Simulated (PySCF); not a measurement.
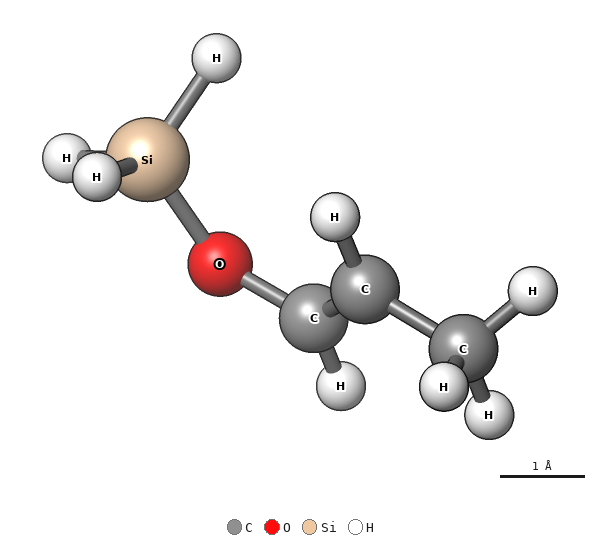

**Figure 1.** The structure as given in the input (ball-and-stick view, seen at a tilt).

## C3H8OSi: geometry relaxation

The run: geometry relaxation of C3H8OSi. Method and program: PBE0-D3(BJ)/def2-SVP geometry optimisation, gas phase (PySCF 2.14.0).

It belongs to a series of runs on one base structure; here: H on C replaced by CH3.

### Output
```
step   0  E = -483.25904956  max force = 0.077830
step   1  E = -483.27039699  max force = 0.011644
step   2  E = -483.26954933  max force = 0.012795
step   3  E = -483.27102371  max force = 0.003061
step   4  E = -483.27096962  max force = 0.003288
step   5  E = -483.27115811  max force = 0.001203
step   6  E = -483.27117659  max force = 0.000504
step   7  E = -483.27119862  max force = 0.000618
step   8  E = -483.27122291  max force = 0.000972
step   9  E = -483.27122799  max force = 0.000562
step  10  E = -483.27123190  max force = 0.000193
optimisation converged
```

### Trajectory as extended XYZ (Å, eV, eV/Å), 8 of the 11 frames kept, from step=0 to step=10
```
13
Properties=species:S:1:pos:R:3:forces:R:3 step=0 energy=-13150.14855
C    -2.2729    0.1102    0.1926   -0.4481   1.8123  -0.2101
C    -0.8084    0.1513    0.1282    0.1865   0.7814   0.5076
C    -0.0905   -0.7972   -0.4354    2.7600   0.0111  -0.0221
O     1.3070   -0.8147   -0.5154   -4.0022  -1.8505  -0.8971
Si    2.4349    0.1969   -0.0262    1.0393   1.1915   0.7407
H    -2.7084    0.9807   -0.3736    0.1715  -0.5360   0.3265
H    -2.6241    0.2265    1.2195   -0.2061  -0.1019   0.3375
H    -2.6701   -0.7821   -0.2347   -0.5164  -1.0606  -0.3989
H    -0.3124    1.0171    0.5907    0.0345  -0.0734  -0.1001
H    -0.5214   -1.6749   -0.8700   -0.3064  -0.7286  -0.4271
H     3.5911   -0.5238   -0.4944    1.1344  -0.1062  -0.1204
H     2.2915    1.5257   -0.6230    0.0262   0.5899  -0.3126
H     2.3895    0.3675    1.4314    0.1269   0.0711   0.5761
13
Properties=species:S:1:pos:R:3:forces:R:3 step=1 energy=-13150.45732
C    -2.2577    0.1321    0.3911   -0.0610  -0.1613  -0.0675
C    -0.7784    0.1653    0.1892    0.0421  -0.0156   0.0069
C    -0.1094   -0.8114   -0.4317   -0.2637  -0.3249  -0.3798
O     1.2013   -0.8689   -0.7356    0.5988   0.3127   0.3060
Si    2.4249    0.1919   -0.2310   -0.2569  -0.2062  -0.0858
H    -2.7498    0.9952   -0.0871    0.0065   0.0069  -0.0258
H    -2.5340    0.1683    1.4565    0.0043  -0.0170   0.0699
H    -2.6976   -0.7861   -0.0423    0.0653   0.1678   0.0966
H    -0.2336    1.0418    0.5566    0.0283   0.0805   0.0037
H    -0.6331   -1.7043   -0.8133    0.0217   0.1895   0.1094
H     3.7196   -0.4171   -0.6488   -0.1262  -0.0251  -0.0408
H     2.2578    1.5288   -0.8772   -0.0211  -0.0183   0.0277
H     2.3977    0.3426    1.2554   -0.0381   0.0108  -0.0206
13
Properties=species:S:1:pos:R:3:forces:R:3 step=3 energy=-13150.47438
C    -2.2250    0.1441    0.4101    0.0005  -0.0300  -0.0913
C    -0.7596    0.1403    0.1229   -0.0149   0.0146   0.0278
C    -0.1067   -0.8480   -0.5011    0.0065   0.1574   0.1052
O     1.2212   -0.8831   -0.7512    0.0646  -0.0359   0.0036
Si    2.3818    0.2034   -0.1988   -0.1016  -0.1018  -0.0623
H    -2.7258    1.0059   -0.0626   -0.0032  -0.0039   0.0085
H    -2.4326    0.2119    1.4916    0.0315  -0.0066  -0.0118
H    -2.7089   -0.7693    0.0331   -0.0160  -0.0154   0.0050
H    -0.1905    1.0195    0.4525    0.0059  -0.0023   0.0206
H    -0.6253   -1.7418   -0.8666    0.0247  -0.0144  -0.0083
H     3.6873   -0.3839   -0.5956    0.0048   0.0018  -0.0185
H     2.1958    1.5394   -0.8382    0.0014   0.0218   0.0194
H     2.2961    0.3398    1.2856   -0.0042   0.0145   0.0022
13
Properties=species:S:1:pos:R:3:forces:R:3 step=4 energy=-13150.47291
C    -2.2315    0.1296    0.3881   -0.0517   0.1225   0.0935
C    -0.7573    0.1747    0.1610   -0.0915  -0.1691  -0.0734
C    -0.1109   -0.8193   -0.4580    0.1346   0.0692  -0.0771
O     1.2101   -0.8791   -0.7313    0.1197  -0.0108   0.0743
Si    2.3948    0.1942   -0.2118   -0.0349  -0.0455  -0.0383
H    -2.7415    0.9829   -0.0898   -0.0136   0.0016   0.0048
H    -2.4766    0.1753    1.4622   -0.0335   0.0041   0.0143
H    -2.6741   -0.7935   -0.0172    0.0278   0.0178   0.0083
H    -0.2045    1.0559    0.5131   -0.0332  -0.0311  -0.0207
H    -0.6415   -1.7072   -0.8222   -0.0063   0.0231   0.0087
H     3.6845   -0.4054   -0.6432   -0.0077   0.0062  -0.0078
H     2.2080    1.5348   -0.8431   -0.0071   0.0062   0.0119
H     2.3483    0.3352    1.2742   -0.0027   0.0059   0.0014
13
Properties=species:S:1:pos:R:3:forces:R:3 step=6 energy=-13150.47854
C    -2.2328    0.1358    0.3918    0.0000   0.0072  -0.0080
C    -0.7613    0.1521    0.1396    0.0136  -0.0014   0.0057
C    -0.1013   -0.8365   -0.4745    0.0005   0.0102  -0.0028
O     1.2256   -0.8888   -0.7258   -0.0135  -0.0151   0.0259
Si    2.3898    0.2009   -0.2016   -0.0023   0.0079  -0.0154
H    -2.7351    0.9934   -0.0864   -0.0043  -0.0001   0.0002
H    -2.4610    0.1963    1.4694    0.0037  -0.0004  -0.0047
H    -2.6972   -0.7829    0.0033   -0.0022  -0.0073  -0.0030
H    -0.2044    1.0334    0.4840   -0.0009  -0.0044   0.0046
H    -0.6220   -1.7291   -0.8404    0.0008  -0.0048  -0.0065
H     3.6876   -0.3755   -0.6384    0.0038   0.0041  -0.0017
H     2.1799    1.5422   -0.8243   -0.0026   0.0047   0.0039
H     2.3399    0.3366    1.2849    0.0035  -0.0004   0.0017
13
Properties=species:S:1:pos:R:3:forces:R:3 step=7 energy=-13150.47914
C    -2.2337    0.1335    0.3846   -0.0019   0.0053  -0.0077
C    -0.7603    0.1475    0.1437   -0.0043  -0.0136   0.0047
C    -0.0988   -0.8416   -0.4680    0.0241   0.0211   0.0021
O     1.2302   -0.8948   -0.7101   -0.0318  -0.0253   0.0133
Si    2.3891    0.2061   -0.1989    0.0034   0.0202  -0.0077
H    -2.7305    0.9930   -0.0958   -0.0063  -0.0006  -0.0014
H    -2.4704    0.1924    1.4604    0.0047  -0.0009  -0.0041
H    -2.6965   -0.7839   -0.0094   -0.0015  -0.0014  -0.0014
H    -0.2046    1.0269    0.4945    0.0037  -0.0045   0.0032
H    -0.6187   -1.7328   -0.8389    0.0085   0.0020  -0.0032
H     3.6880   -0.3575   -0.6492    0.0017   0.0010   0.0015
H     2.1600    1.5457   -0.8190   -0.0043  -0.0003  -0.0002
H     2.3539    0.3437    1.2879    0.0041  -0.0030   0.0008
13
Properties=species:S:1:pos:R:3:forces:R:3 step=9 energy=-13150.47994
C    -2.2408    0.1177    0.3503    0.0007  -0.0018  -0.0014
C    -0.7587    0.1222    0.1700   -0.0188  -0.0061   0.0013
C    -0.0825   -0.8590   -0.4379    0.0221   0.0045   0.0046
O     1.2532   -0.9167   -0.6351   -0.0232  -0.0200  -0.0140
Si    2.3877    0.2357   -0.1878    0.0122   0.0289   0.0085
H    -2.7101    0.9927   -0.1300   -0.0025  -0.0017  -0.0030
H    -2.5201    0.1554    1.4168    0.0006  -0.0004   0.0000
H    -2.6958   -0.7861   -0.0827    0.0015   0.0045   0.0016
H    -0.2095    0.9867    0.5648    0.0044  -0.0001  -0.0015
H    -0.5937   -1.7399   -0.8441    0.0040   0.0059   0.0013
H     3.6900   -0.2888   -0.6739    0.0000  -0.0040   0.0086
H     2.0821    1.5522   -0.8246   -0.0047  -0.0074  -0.0058
H     2.4060    0.4059    1.2961    0.0036  -0.0022  -0.0003
13
Properties=species:S:1:pos:R:3:forces:R:3 step=10 energy=-13150.48004
C    -2.2420    0.1129    0.3453   -0.0002   0.0000  -0.0006
C    -0.7589    0.1165    0.1752    0.0038   0.0024  -0.0024
C    -0.0788   -0.8598   -0.4365   -0.0043  -0.0012   0.0036
O     1.2577   -0.9181   -0.6247    0.0099   0.0005  -0.0039
Si    2.3873    0.2436   -0.1850   -0.0037  -0.0029   0.0014
H    -2.7073    0.9926   -0.1303    0.0007  -0.0008  -0.0010
H    -2.5281    0.1408    1.4102   -0.0013   0.0006  -0.0003
H    -2.6954   -0.7860   -0.0992    0.0000  -0.0019   0.0003
H    -0.2103    0.9760    0.5822   -0.0021   0.0012  -0.0005
H    -0.5880   -1.7361   -0.8542   -0.0011  -0.0016   0.0013
H     3.6940   -0.2846   -0.6550   -0.0004  -0.0006   0.0017
H     2.0779    1.5483   -0.8431   -0.0003   0.0005  -0.0001
H     2.3998    0.4320    1.2967   -0.0011   0.0037   0.0006
```

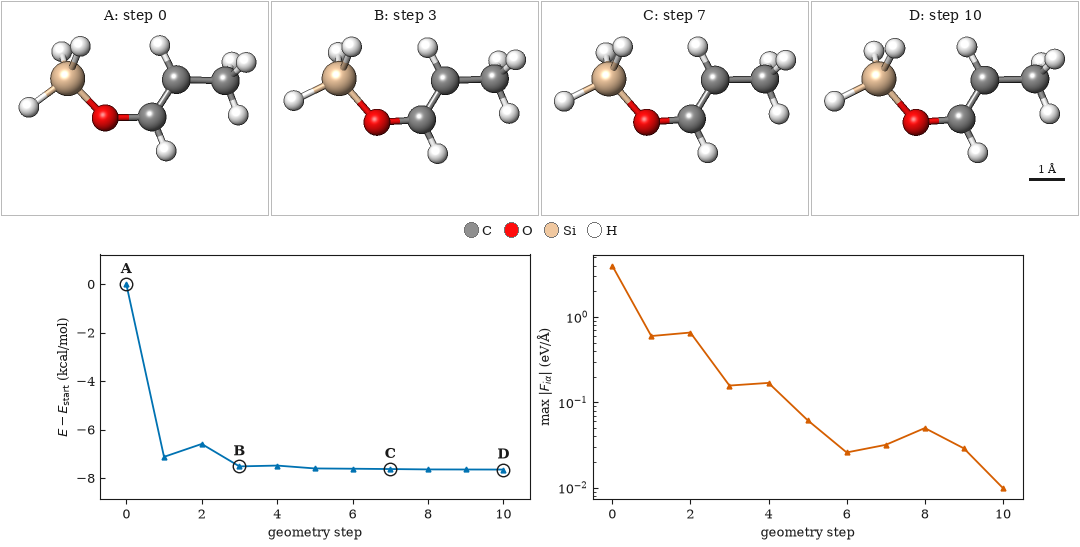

**Figure 2.** Frames of the relaxation (ball-and-stick view, seen at a tilt) above the curves, on which the letters mark them (steps are counted from 0).

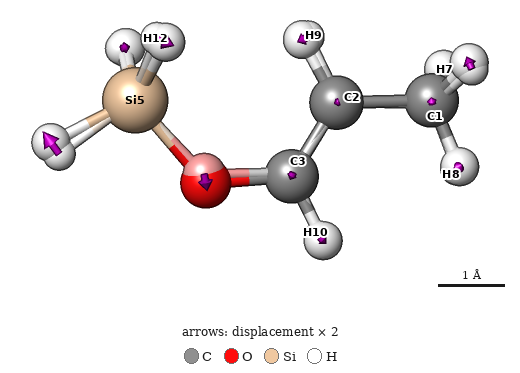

**Figure 3.** Start (faint) and end (solid) with the displacements as pink arrows, magnified 2 times (ball-and-stick view, seen at a tilt). The two geometries are laid on each other by the best rigid fit. The atom that moves furthest after the best rigid fit is H11 (0.22 Å). Largest moves by element: H 0.22 Å, O 0.14 Å, C 0.06 Å, Si 0.04 Å. Among the contacts that change: O4–Si5 1.592 → 1.679 Å, C3–O4 1.400 → 1.351 Å, Si5–H11 1.441 → 1.486 Å, C1–H8 1.066 → 1.101 Å. Among the angles that change: O4–Si5–H11 98.7° → 105.2°, C3–O4–Si5 133.0° → 126.8°, H11–Si5–H12 113.6° → 110.7°. The energy falls by 7.64 kcal/mol in 10 geometry steps. The largest force component goes from 4 to 0.0099 eV/Å. (Atoms are counted from 1 in the order of the input.)

This output came from the following input.

### Input
```
{"job": {"xc": "PBE0", "basis": "def2-SVP", "d3": "d3bj", "grid": 1, "shake": 0.01, "kind": "geom"}, "charge": 0, "multiplicity": 1}
C     -2.272940     0.110160     0.192650
C     -0.808370     0.151320     0.128210
C     -0.090500    -0.797160    -0.435370
O      1.306990    -0.814710    -0.515400
Si     2.434880     0.196890    -0.026250
H     -2.708410     0.980690    -0.373590
H     -2.624070     0.226460     1.219490
H     -2.670130    -0.782080    -0.234750
H     -0.312350     1.017050     0.590650
H     -0.521370    -1.674910    -0.870010
H      3.591050    -0.523780    -0.494360
H      2.291530     1.525670    -0.623000
H      2.389510     0.367510     1.431430
```

The first line tells a small driver script what to run in PySCF; the rest is the geometry in Å.

Launch command:
```bash
OMP_NUM_THREADS=1 python <driver script> task.json out
```

### Results in brief

| quantity | value |
| --- | --- |
| outcome | converged |
| total energy | −483.271232 hartree |
| dipole moment | 0.77 D |
| point group | C1 |
| hardware | 1 CPU thread, shared host |
| wall time | 83 s |
| peak memory | 0.47 GiB |

Hardware: one thread of Arm Neoverse N1. The machine was shared with other jobs.
